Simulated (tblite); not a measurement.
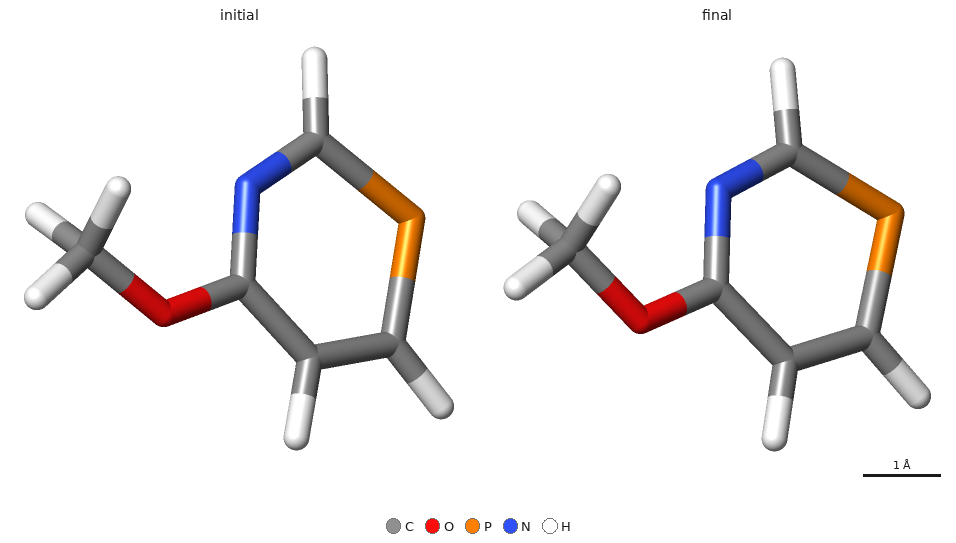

The structure of C₅H₆NOP before (left) and after (right) a relaxation, at one scale.

A stick model, seen from a free direction.

These are results of GFN2-xTB geometry optimisation, gas phase (tblite 0.8.0), not measurements. 

**What changed between the two?**

Over 30 geometry steps the energy falls by 0.703 eV. The atom that moves furthest after the best rigid fit is an H atom (0.23 Å). By element the largest moves are H 0.23 Å, C 0.18 Å, N 0.13 Å, O 0.10 Å, P 0.07 Å. Among the contacts that change: C–H 1.131 → 1.092 Å, C–O 1.381 → 1.344 Å, C–C 1.372 → 1.404 Å, C–H 1.108 → 1.080 Å. Among the angles between lasting bonds that change: P–C–N 115.7° → 128.9°, C–P–C 109.0° → 97.8°, C–O–C 126.2° → 116.4°. Cost: 0.29 s on 1 thread of Arm Neoverse N1 (shared host).
